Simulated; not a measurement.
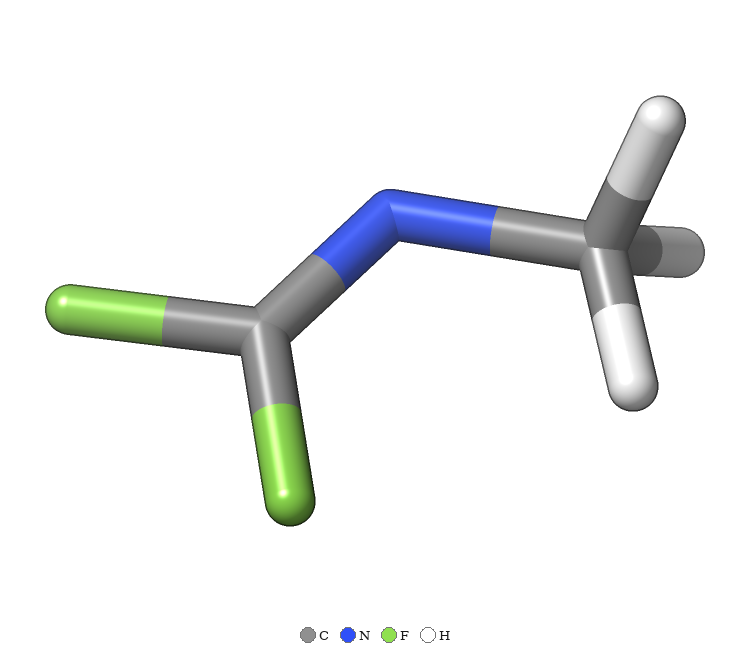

The picture shows the input geometry.

Input file:

```yaml
crystal:
  periodic: [false, false, false]
  atoms:
    - {symbol: C, position_ang: [-0.909715, -0.205591, 0.498348]}
    - {symbol: N, position_ang: [0.015293, 0.746271, -0.065217]}
    - {symbol: C, position_ang: [1.062241, 0.373531, -0.594429]}
    - {symbol: F, position_ang: [1.512438, -0.862512, -0.740934]}
    - {symbol: F, position_ang: [1.936413, 1.193103, -1.121580]}
    - {symbol: H, position_ang: [-1.064208, 0.039121, 1.551092]}
    - {symbol: H, position_ang: [-0.586501, -1.247196, 0.418758]}
    - {symbol: H, position_ang: [-1.873861, -0.093827, -0.001837]}
basis:
  gaussian: {orbitals: "6-31G*"}
hamiltonian: {xc: {name: revPBE}, dispersion: d3bjatm}
md: {timestep: 1 fs, n_steps: 20, ensemble: nvt_langevin, temperature: 700, initial_velocities: maxwell_boltzmann, friction: 0.01, seed: 316}
```

Command:

```sh
dft run in.yaml --threads 2 --pin off --events-out ev --progress --plain --max-ram 4352MiB
```

Output (its end):

```
mean field -9042.71662985 eV, -332.3137067734 hartree, gradient 1.5e-5 eV, S^2 0.000000; 1 other end points of the search recorded, 0 dependent functions left out
the calculation of the forces begins
reference -9042.71664962 eV, -332.3137075002 hartree; 20, 20 occupied and 61, 61 virtual orbitals, 894 factors
md step    20: t =    20.00 fs  T =   304.3 K  F+E_penalty+E_count = -9043.03342482 eV  E_kin = 0.314664 eV  (51 SCF iters, 3 dispersion substeps)
Total energy: -9043.03344459 eV, -332.3253495006 hartree
Atom 0 at    -0.870243    -0.282617     0.506465 Å, force    -1.160063    -1.732015    -0.876221 eV/Å
Atom 1 at    -0.090946     0.794548    -0.101893 Å, force     0.440057    -0.894359    -0.403430 eV/Å
Atom 2 at     0.993973     0.396216    -0.596801 Å, force     2.605344    -0.280965    -0.961319 eV/Å
Atom 3 at     1.584058    -0.910331    -0.682532 Å, force    -1.288753     1.974240     0.272901 eV/Å
Atom 4 at     1.934905     1.233051    -1.145393 Å, force    -1.237219    -0.798742     0.557290 eV/Å
Atom 5 at    -1.095058     0.028355     1.524794 Å, force    -0.544411     0.092377     0.319565 eV/Å
Atom 6 at    -0.320831    -1.269181     0.567968 Å, force    -0.254765     0.727657    -0.010521 eV/Å
Atom 7 at    -1.842049    -0.547549    -0.108623 Å, force     1.439811     0.911807     1.101736 eV/Å
Dipole moment:    -0.173035    -0.236533     0.133985 e Å
```

The run converged.

Cost: the run behind this (8 atoms in its input) took 27 s of wall time on 2 threads of Arm Neoverse V1. The host was shared, and the program was a development build.
